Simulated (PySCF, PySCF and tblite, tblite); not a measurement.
# C4H7B2Cl: a path driven as rotation about a bond, and NMR exchange

Aim: the barrier and rate of rotation about a bond in C4H7B2Cl (`BC1=CB(Cl)CC1`), and what it does to NMR lines.

Computed with tblite 0.8.0 (tight binding) and PySCF 2.14.0 (DFT, with response routines of our own); each step states its level. Atoms count from 0 throughout.

### Step 1. The molecule as given

14 atoms, charge 0, multiplicity 1; geometry from: force field or distance geometry start.

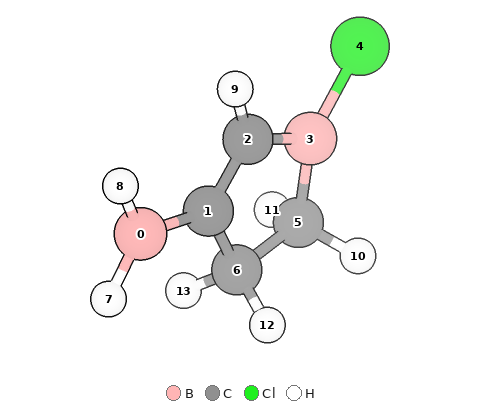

The starting geometry (boron pink, carbon grey, chlorine green, hydrogen white), atoms numbered.

### Step 2. GFN2-xTB relaxation, start minimum

The job: settings as JSON, then the geometry in Å.

```
{"job": {"xc": "GFN2-xTB", "basis": "xTB", "kind": "relax"}, "charge": 0, "multiplicity": 1}
B     -2.206400     0.668300    -0.396000
C     -0.708400     0.341900    -0.157000
C      0.294400     1.125300    -0.544800
B      1.620300     0.498500    -0.141200
Cl     3.262200     0.967600    -0.810500
C      1.278900    -0.917600     0.492300
C     -0.250100    -0.904800     0.564900
H     -3.047400    -0.064200    -0.010700
H     -2.519200     1.658200    -0.960000
H      0.157900     2.058000    -1.090100
H      1.739800    -1.021500     1.499400
H      1.636300    -1.726900    -0.179000
H     -0.592300    -0.871500     1.637800
H     -0.666600    -1.812000     0.072700
```

On the command line:

```sh
OMP_NUM_THREADS=1 python ens_run.py task.json out
```

This one command runs the whole study; its stages follow in the order run.

The log of the run:

```text
step      E/eV     max force
  0    -520.65808    2.129
  1    -520.80222    1.284
  2    -520.88496    0.740
  3    -520.91228    0.616
  4    -520.92482    0.383
  5    -520.93144    0.203
  6    -520.93476    0.171
  7    -520.93883    0.196
  8    -520.94190    0.169
  9    -520.94401    0.111
 10    -520.94538    0.113
 11    -520.94669    0.122
 12    -520.94822    0.128
 13    -520.94989    0.132
 14    -520.95133    0.087
 15    -520.95227    0.098
 16    -520.95279    0.080
 17    -520.95315    0.049
 18    -520.95346    0.048
 19    -520.95373    0.050
 20    -520.95393    0.036
 21    -520.95408    0.029
 22    -520.95424    0.037
 23    -520.95446    0.048
 24    -520.95475    0.046
 25    -520.95509    0.053
 26    -520.95546    0.052
 27    -520.95586    0.055
 28    -520.95628    0.064
 29    -520.95661    0.045
 30    -520.95681    0.030
 31    -520.95694    0.030
 32    -520.95706    0.034
 33    -520.95718    0.028
 34    -520.95726    0.019
 35    -520.95730    0.018
 36    -520.95733    0.019
 37    -520.95735    0.017
 38    -520.95738    0.012
 39    -520.95741    0.012
 40    -520.95742    0.014
 41    -520.95744    0.016
 42    -520.95746    0.014
 43    -520.95748    0.015
 44    -520.95751    0.017
 45    -520.95753    0.013
 46    -520.95755    0.013
 47    -520.95758    0.013
 48    -520.95760    0.016
 49    -520.95762    0.013
 50    -520.95763    0.010
 51    -520.95764    0.008
 52    -520.95765    0.007
 53    -520.95765    0.006
 54    -520.95766    0.007
 55    -520.95767    0.009
 56    -520.95768    0.010
 57    -520.95769    0.012
 58    -520.95770    0.011
 59    -520.95772    0.011
 60    -520.95773    0.012
 61    -520.95776    0.016
 62    -520.95779    0.015
 63    -520.95781    0.011
 64    -520.95782    0.012
 65    -520.95783    0.012
 66    -520.95785    0.016
 67    -520.95788    0.022
 68    -520.95791    0.020
 69    -520.95795    0.018
 70    -520.95797    0.014
 71    -520.95799    0.012
 72    -520.95801    0.012
 73    -520.95802    0.007
 74    -520.95802    0.005
 75    -520.95803    0.005
 76    -520.95803    0.005
 77    -520.95803    0.003
 78    -520.92242    0.818
 79    -520.94850    0.406
 80    -520.95425    0.197
 81    -520.95662    0.177
 82    -520.95746    0.091
 83    -520.95798    0.066
 84    -520.95822    0.041
 85    -520.95835    0.032
 86    -520.95841    0.021
 87    -520.95846    0.023
 88    -520.95850    0.015
 89    -520.95854    0.015
 90    -520.95855    0.011
 91    -520.95856    0.006
 92    -520.95856    0.005
 93    -520.95857    0.005
 94    -520.95857    0.004
 95    -520.95857    0.003
```

Gain 0.300 eV; displacement 0.14 Å root mean square.

### Step 3. Relaxed scan, rotation

The job: settings as JSON, then the geometry in Å.

```
{"job": {"xc": "GFN2-xTB", "basis": "xTB", "coordinate": [["t", [7, 0, 1, 2], 0.25], ["t", [7, 0, 1, 6], 0.25], ["t", [8, 0, 1, 2], 0.25], ["t", [8, 0, 1, 6], 0.25]], "kind": "drive"}, "charge": 0, "multiplicity": 1}
B     -2.215820     0.682366    -0.352470
C     -0.715836     0.353559    -0.167056
C      0.317839     1.106372    -0.627233
B      1.662643     0.433591    -0.291783
Cl     3.228078     1.002814    -0.652546
C      1.296756    -0.900608     0.484514
C     -0.242745    -0.902793     0.518074
H     -3.021084    -0.152969    -0.207493
H     -2.542650     1.765436    -0.643341
H      0.137251     2.035383    -1.146260
H      1.707386    -0.930107     1.495082
H      1.673289    -1.798707    -0.007672
H     -0.627290    -0.929486     1.539747
H     -0.658357    -1.771347     0.003358
```

The log of the run:

```text
point  coordinate     E/eV
  0     88.500     -520.95703
  1    103.500     -520.95669
  2    118.500     -520.95771
  3    133.500     -520.95362
  4    148.400     -520.94541
  5    163.400     -520.93549
  6    178.500     -520.93058
  7    193.600     -520.93442
  8    208.600     -520.94398
  9    223.600     -520.95297
 10    238.500     -520.95683
 11    253.500     -520.95638
```

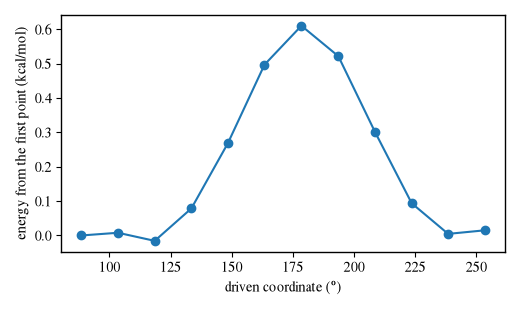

Energy along the scan.

### Step 4. Nudged elastic band, leg 1

Changed since step 3:

```diff
@@ -1,2 +1,2 @@
-{"job": {"xc": "GFN2-xTB", "basis": "xTB", "coordinate": [["t", [7, 0, 1, 2], 0.25], ["t", [7, 0, 1, 6], 0.25], ["t", [8, 0, 1, 2], 0.25], ["t", [8, 0, 1, 6], 0.25]], "kind": "drive"}, "charge": 0, "multiplicity": 1}
+{"job": {"xc": "GFN2-xTB", "basis": "xTB", "kind": "neb"}, "charge": 0, "multiplicity": 1}
 B     -2.215820     0.682366    -0.352470
```

The log of the run:

```text
image   E - E0 / eV
  0       0.0000
  1       0.0017
  2       0.0022
  3       0.0034
  4       0.0029
  5       0.0025
  6      -0.0002
```

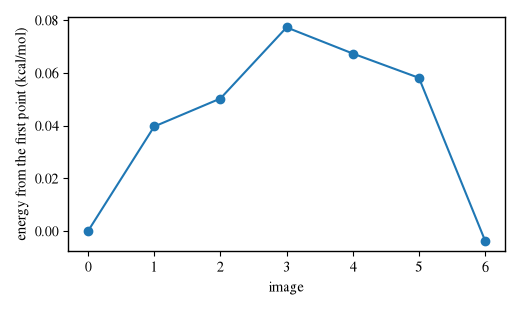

Energy along the band.

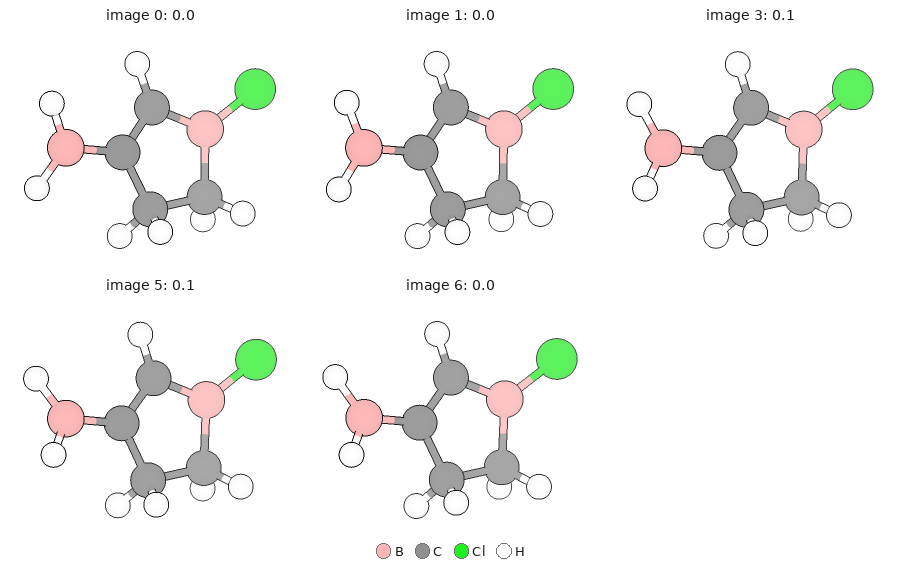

Images along the band, with energies in kcal/mol.

### Step 5. Saddle search, leg 1

The job: settings as JSON, then the geometry in Å.

```
{"job": {"xc": "GFN2-xTB", "basis": "xTB", "kind": "saddle"}, "charge": 0, "multiplicity": 1}
B     -2.214973     0.681211    -0.349933
C     -0.715312     0.343005    -0.184033
C      0.319155     1.141821    -0.557832
B      1.663459     0.457471    -0.243975
Cl     3.224749     1.013897    -0.639193
C      1.296749    -0.910516     0.471050
C     -0.242864    -0.929207     0.470342
H     -3.022874     0.055971     0.218871
H     -2.535272     1.566072    -1.041877
H      0.137095     2.099664    -1.020420
H      1.677363    -0.959002     1.492948
H      1.699458    -1.791390    -0.030950
H     -0.649567    -0.975409     1.482511
H     -0.637164    -1.793590    -0.067508
```

The log of the run:

```text
step      E/eV     max force
  0    -520.95522   0.0360
  1    -520.95790   0.0739
  2    -520.95751   0.0247
  3    -520.95799   0.0449
  4    -520.95800   0.0295
  5    -520.95748   0.1151
  6    -520.95806   0.0046
  7    -520.95802   0.0201
  8    -520.95805   0.0045
  9    -520.95803   0.0084
 10    -520.95803   0.0084
 11    -520.95803   0.0047
 12    -520.95803   0.0010
lowest wavenumbers (cm-1): -49.7 82.1 112.6 193.5 312.4 316.5
```

Point group Cs; 1 imaginary mode, 50i cm⁻¹, carried by H7, H8. Steps downhill from it reached both ends.

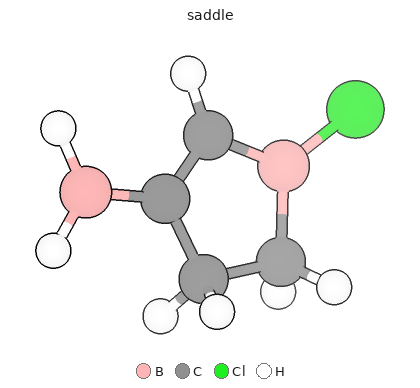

The saddle point.

### Step 6. Nudged elastic band, leg 2

The job: settings as JSON, then the geometry in Å.

```
{"job": {"xc": "GFN2-xTB", "basis": "xTB", "kind": "neb"}, "charge": 0, "multiplicity": 1}
B     -2.210487     0.690723    -0.351932
C     -0.713453     0.333256    -0.211168
C      0.321785     1.128576    -0.587687
B      1.664396     0.468762    -0.223803
Cl     3.231355     1.081272    -0.497891
C      1.296401    -0.922578     0.444226
C     -0.243335    -0.936984     0.451051
H     -2.993507     0.226239     0.381788
H     -2.558634     1.432507    -1.184361
H      0.142912     2.078641    -1.068058
H      1.687956    -1.029829     1.456940
H      1.690266    -1.775071    -0.111693
H     -0.642537    -0.979514     1.466334
H     -0.645551    -1.801263    -0.081601
```

The log of the run:

```text
image   E - E0 / eV
  0       0.0000
  1       0.0109
  2       0.0245
  3       0.0268
  4       0.0113
  5       0.0023
  6       0.0000
```

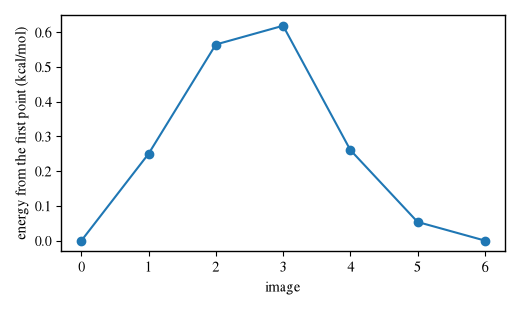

Energy along the band.

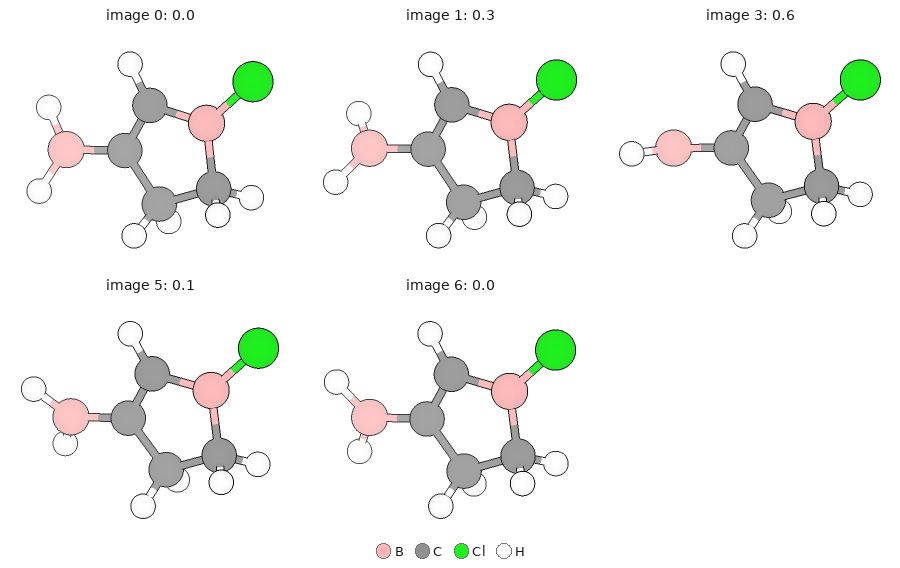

Images along the band, with energies in kcal/mol.

### Step 7. Saddle search, leg 2

The job: settings as JSON, then the geometry in Å.

```
{"job": {"xc": "GFN2-xTB", "basis": "xTB", "kind": "saddle"}, "charge": 0, "multiplicity": 1}
B     -2.206974     0.690150    -0.315599
C     -0.703703     0.378262    -0.155348
C      0.332563     1.202968    -0.429809
B      1.662637     0.494058    -0.162357
Cl     3.238014     1.096004    -0.429109
C      1.287296    -0.939842     0.412491
C     -0.249803    -0.974473     0.342774
H     -2.759639     1.318658     0.499105
H     -2.795515     0.290098    -1.243028
H      0.158600     2.205847    -0.791163
H      1.623112    -1.073379     1.442362
H      1.721499    -1.765272    -0.151168
H     -0.702425    -1.171619     1.317402
H     -0.605662    -1.751461    -0.336552
```

The log of the run:

```text
step      E/eV     max force
  0    -520.93191   0.0462
  1    -520.93144   0.0960
  2    -520.93254   0.0414
  3    -520.93189   0.0458
  4    -520.93122   0.0825
  5    -520.93001   0.0957
  6    -520.93140   0.0177
  7    -520.93152   0.0137
  8    -520.93155   0.0033
lowest wavenumbers (cm-1): -133.1 83.9 112.5 153.3 266.2 325.6
```

Point group Cs; 1 imaginary mode, 133i cm⁻¹, carried by H7, H8. Steps downhill from it reached both ends.

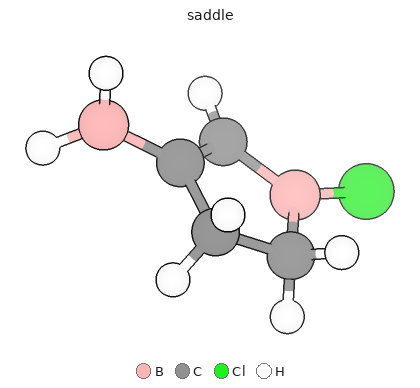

The saddle point.

### Step 8. Shieldings, start: PBE0/pcSseg-1 in cyclohexane

The job: settings as JSON, then the geometry in Å.

```
{"job": {"kind": "nmr", "xc": "PBE0", "basis": "pcSseg-1", "solvent": "cyclohexane", "pop": false}, "charge": 0, "multiplicity": 1}
B     -2.215820     0.682366    -0.352470
C     -0.715836     0.353559    -0.167056
C      0.317839     1.106372    -0.627233
B      1.662643     0.433591    -0.291783
Cl     3.228078     1.002814    -0.652546
C      1.296756    -0.900608     0.484514
C     -0.242745    -0.902793     0.518074
H     -3.021084    -0.152969    -0.207493
H     -2.542650     1.765436    -0.643341
H      0.137251     2.035383    -1.146260
H      1.707386    -0.930107     1.495082
H      1.673289    -1.798707    -0.007672
H     -0.627290    -0.929486     1.539747
H     -0.658357    -1.771347     0.003358
```

The log of the run:

```text
coarse grid: 12480 points
cycle   1  E = -666.0164258101  dE =  8.379e-01  |g| = 3.608e-01  |ddm| = 3.343e+00
cycle   2  E = -666.0170198775  dE = -5.941e-04  |g| = 3.737e-01  |ddm| = 6.735e-01
cycle   3  E = -666.0527656291  dE = -3.575e-02  |g| = 4.973e-02  |ddm| = 3.596e-01
cycle   4  E = -666.0533105392  dE = -5.449e-04  |g| = 2.315e-02  |ddm| = 7.154e-02
cycle   5  E = -666.0534255681  dE = -1.150e-04  |g| = 8.569e-03  |ddm| = 2.573e-02
cycle   6  E = -666.0534436227  dE = -1.805e-05  |g| = 2.750e-03  |ddm| = 9.157e-03
cycle   7  E = -666.0534454501  dE = -1.827e-06  |g| = 5.973e-04  |ddm| = 2.691e-03
final grid: 116600 points
cycle   8  E = -666.0911763004  dE = -3.987e-05  |g| = 7.334e-03  |ddm| = 3.048e-02
cycle   9  E = -666.0911716927  dE =  4.608e-06  |g| = 8.382e-03  |ddm| = 1.444e-02
cycle  10  E = -666.0911900811  dE = -1.839e-05  |g| = 8.670e-04  |ddm| = 7.926e-03
cycle  11  E = -666.0911902366  dE = -1.555e-07  |g| = 1.704e-04  |ddm| = 9.604e-04
cycle  12  E = -666.0911902424  dE = -5.725e-09  |g| = 9.465e-05  |ddm| = 2.322e-04
cycle  13  E = -666.0911902447  dE = -2.300e-09  |g| = 2.393e-05  |ddm| = 9.159e-05
cycle  14  E = -666.0911902448  dE = -1.405e-10  |g| = 6.201e-06  |ddm| = 2.479e-05
converged SCF energy = -666.0911902448

GIAO shielding tensors (ppm)
atom      isotropic    diamagn.    paramagn.     s11        s22        s33       span
  0 B       24.621     191.995    -167.373    -35.395    -15.400    124.659    160.054
  1 C      -19.721     256.899    -276.620   -137.777    -73.801    152.414    290.191
  2 C       15.336     256.105    -240.769    -90.050     -8.430    144.488    234.538
  3 B       27.649     190.558    -162.909    -27.329     24.261     86.016    113.346
  4 Cl     739.905    1147.119    -407.214    458.345    690.249   1071.120    612.775
  5 C      156.630     253.251     -96.621    141.698    156.523    171.668     29.971
  6 C      141.489     249.005    -107.516    124.217    141.920    158.331     34.113
  7 H       24.369      29.837      -5.468     17.935     26.835     28.338     10.404
  8 H       24.245      29.754      -5.510     18.331     26.733     27.670      9.340
  9 H       24.177      31.949      -7.772     20.541     24.568     27.423      6.882
 10 H       30.072      29.706       0.366     24.933     29.794     35.488     10.555
 11 H       30.072      29.694       0.378     24.816     29.860     35.540     10.723
 12 H       28.677      30.902      -2.225     23.973     27.827     34.230     10.257
 13 H       28.600      31.073      -2.473     23.715     27.523     34.563     10.848
```

It took 16 s on 1 thread of Arm Neoverse V1, shared host; peak memory 0.9 GiB.

This run: HOMO -8.08 eV, LUMO -2.78 eV; dipole 1.42 D.

### Step 9. Shieldings, saddle of leg 2: PBE0/pcSseg-1 in cyclohexane

The job: settings as JSON, then the geometry in Å.

```
{"job": {"kind": "nmr", "xc": "PBE0", "basis": "pcSseg-1", "solvent": "cyclohexane", "pop": false}, "charge": 0, "multiplicity": 1}
B     -2.207731     0.684432    -0.323472
C     -0.702942     0.379127    -0.166685
C      0.336271     1.191716    -0.465580
B      1.663961     0.495808    -0.158205
Cl     3.241303     1.115462    -0.367464
C      1.286669    -0.942348     0.403607
C     -0.252067    -0.958726     0.376079
H     -2.802365     1.168751     0.558772
H     -2.758736     0.418410    -1.319531
H      0.166120     2.181417    -0.863038
H      1.655421    -1.114429     1.415606
H      1.690701    -1.754404    -0.202289
H     -0.676154    -1.107650     1.371257
H     -0.640452    -1.757565    -0.259057
```

The log of the run:

```text
coarse grid: 12480 points
cycle   1  E = -666.0106878043  dE =  8.532e-01  |g| = 3.865e-01  |ddm| = 3.348e+00
cycle   2  E = -666.0044785540  dE =  6.209e-03  |g| = 4.277e-01  |ddm| = 7.651e-01
cycle   3  E = -666.0514878093  dE = -4.701e-02  |g| = 6.056e-02  |ddm| = 4.379e-01
cycle   4  E = -666.0522311990  dE = -7.434e-04  |g| = 3.114e-02  |ddm| = 8.238e-02
cycle   5  E = -666.0524532518  dE = -2.221e-04  |g| = 9.574e-03  |ddm| = 3.146e-02
cycle   6  E = -666.0524761644  dE = -2.291e-05  |g| = 2.208e-03  |ddm| = 1.055e-02
cycle   7  E = -666.0524772476  dE = -1.083e-06  |g| = 5.195e-04  |ddm| = 2.394e-03
final grid: 116600 points
cycle   8  E = -666.0893143949  dE = -4.044e-05  |g| = 7.367e-03  |ddm| = 2.988e-02
cycle   9  E = -666.0893095674  dE =  4.827e-06  |g| = 8.434e-03  |ddm| = 1.517e-02
cycle  10  E = -666.0893282340  dE = -1.867e-05  |g| = 8.835e-04  |ddm| = 8.516e-03
cycle  11  E = -666.0893283921  dE = -1.581e-07  |g| = 1.785e-04  |ddm| = 9.771e-04
cycle  12  E = -666.0893283981  dE = -5.955e-09  |g| = 8.607e-05  |ddm| = 2.066e-04
cycle  13  E = -666.0893283999  dE = -1.838e-09  |g| = 2.326e-05  |ddm| = 8.940e-05
cycle  14  E = -666.0893284000  dE = -1.389e-10  |g| = 4.652e-06  |ddm| = 2.354e-05
converged SCF energy = -666.0893284000

GIAO shielding tensors (ppm)
atom      isotropic    diamagn.    paramagn.     s11        s22        s33       span
  0 B       12.981     193.213    -180.232    -57.110    -33.916    129.968    187.078
  1 C      -33.492     259.397    -292.889   -144.314    -73.081    116.919    261.234
  2 C       50.222     254.611    -204.389    -37.362     21.535    166.493    203.854
  3 B       33.954     190.601    -156.647     -8.362     25.446     84.777     93.138
  4 Cl     784.574    1147.157    -362.582    517.421    757.730   1078.572    561.151
  5 C      161.325     252.609     -91.284    148.721    162.383    172.872     24.151
  6 C      149.124     249.255    -100.131    138.797    145.526    163.049     24.252
  7 H       23.261      29.335      -6.075     15.608     26.089     28.084     12.476
  8 H       23.261      29.337      -6.076     15.607     26.090     28.087     12.480
  9 H       25.619      31.527      -5.908     23.479     25.123     28.256      4.776
 10 H       30.284      29.777       0.507     25.114     29.647     36.092     10.978
 11 H       30.287      29.780       0.507     25.112     29.646     36.102     10.990
 12 H       28.910      30.687      -1.777     24.135     27.476     35.119     10.984
 13 H       28.907      30.689      -1.782     24.130     27.476     35.115     10.986
```

It took 16 s on 1 thread of Arm Neoverse V1, shared host; peak memory 0.84 GiB.

In short: HOMO -7.60 eV, LUMO -1.81 eV; dipole 2.57 D.

[end of part 1 of 2]
